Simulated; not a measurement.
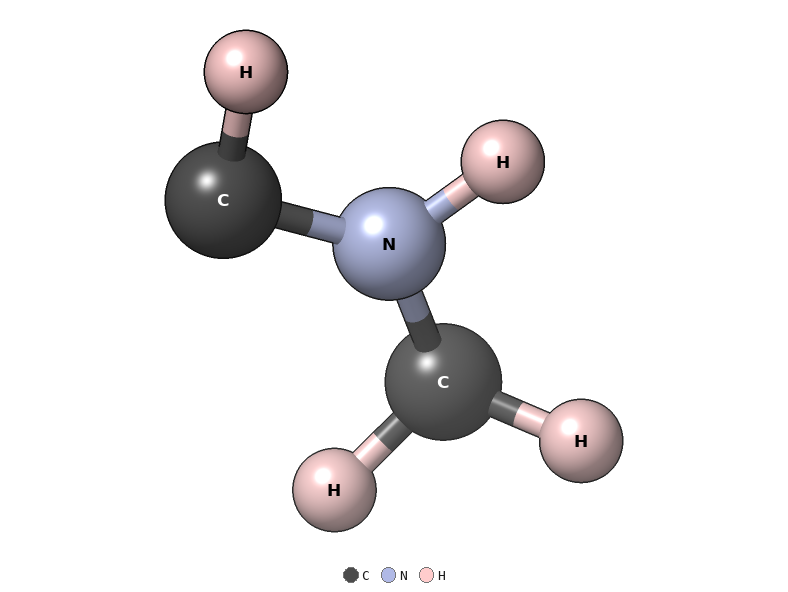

State: charge −1, singlet. The geometry was computed by an optimisation with PBE0-D4/def2-TZVPD. No frequency run is at hand to confirm it as a minimum. Method: RKS B3LYP-D4/def2-TZVPPD.

Estimate the dispersion correction.

Answer. −16.9 kJ/mol.

The B3LYP-D4/def2-TZVPPD run behind this (7 atoms in its input) needed 1.9 s (wall time) on 2 threads of Arm Neoverse V2. The host was shared, so the time is rough. The program was a development build.
